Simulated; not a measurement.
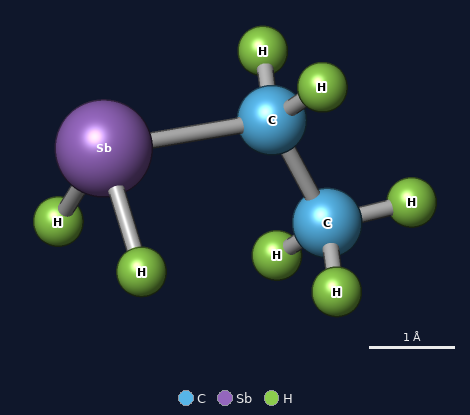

**Figure 1.** The structure as given in the input (ball-and-stick view, seen at a tilt). Sticks mark near contacts. Bond lengths as drawn: C–C 1.52 Å, C–H 1.09 to 1.10 Å, C–Sb 2.17 Å and H–Sb 1.71 Å.

## C$_{2}$H$_{7}$Sb: single-point calculation

The run: single-point calculation of C$_{2}$H$_{7}$Sb, SMILES C[CH2][SbH2]. Method and program: HF/STO-3G, RHF.

The geometry comes from this level: PBE0-D4/def2-TZVP.

## What the program printed
```
Functional definition: HF
  name "HF"
  exchange = exact_x
  correlation = 0
516 factors; integrals over basis functions are off by at most 3.1e-5 eV
mean field evaluation 1: about -172254.0762 eV, gradient 1.1e1 eV
mean field evaluation 2: about -172254.1611 eV, gradient 1.1e1 eV
mean field evaluation 4: about -172254.7051 eV, gradient 8.4e-1 eV
mean field evaluation 8: about -172254.7088 eV, gradient 1.4e-5 eV
mean field -172254.70879038 eV, -6330.2437896113 hartree, gradient 3.5e-5 eV, S^2 0.000000; 0 other end points of the search recorded, 0 dependent functions left out
reference -172254.70879038 eV, -6330.2437896113 hartree; 35, 35 occupied and 9, 9 virtual orbitals, 516 factors
Total energy: -172254.70879038 eV, -6330.2437896113 hartree
```

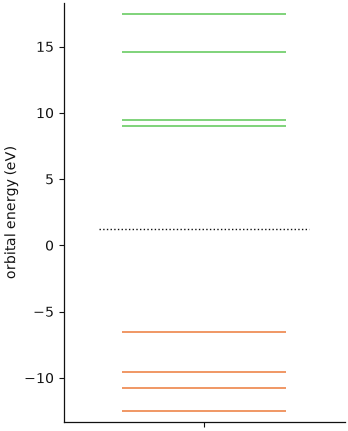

**Figure 2.** Orbital energies near the frontier; the dotted line parts filled from empty levels, and levels within 0.02 eV of each other stand side by side. Highest filled −6.54 eV, lowest empty 8.97 eV, 15.51 eV apart.

This output came from the following input.

## Input
```yaml
basis:
  gaussian:
    orbitals: STO-3G
crystal:
  periodic: [false, false, false]
  atoms:
    - symbol: C
      position_ang: [-0.848400, 0.421500, -0.582200]
    - symbol: C
      position_ang: [-0.064100, -0.815600, -0.189700]
    - symbol: Sb
      position_ang: [1.610500, -0.466400, 1.144500]
    - symbol: H
      position_ang: [-1.675600, 0.169500, -1.254300]
    - symbol: H
      position_ang: [-0.214400, 1.148900, -1.094400]
    - symbol: H
      position_ang: [-1.271900, 0.918800, 0.293400]
    - symbol: H
      position_ang: [0.355300, -1.317800, -1.065500]
    - symbol: H
      position_ang: [-0.698600, -1.547200, 0.317400]
    - symbol: H
      position_ang: [0.710800, 0.557100, 2.180900]
    - symbol: H
      position_ang: [2.179600, 0.880000, 0.253000]
output:
  orbitals: {seedname: orbitals}
hamiltonian:
  xc: hf
```

Launch command:
```bash
dft run in.yaml --threads 1 --pin off --max-ram 2610MiB --events-out events.jsonl --progress --plain --runs-dir runs
```

## Results in brief

```tsv
quantity	value
outcome	converged
total energy	−6330.243790 hartree
basis functions	44
SCF solution under orbital rotations	stable
HOMO	−6.54 eV
LUMO	8.97 eV
hardware	1 thread of Arm Neoverse V2, 128 GiB of memory available, shared host
peak memory	0.096 GiB
```

The run behind this (10 atoms in its input) took 0.44 s of wall time on one thread of Arm Neoverse V2. The machine was shared, so the time is rough. The program was a development build.
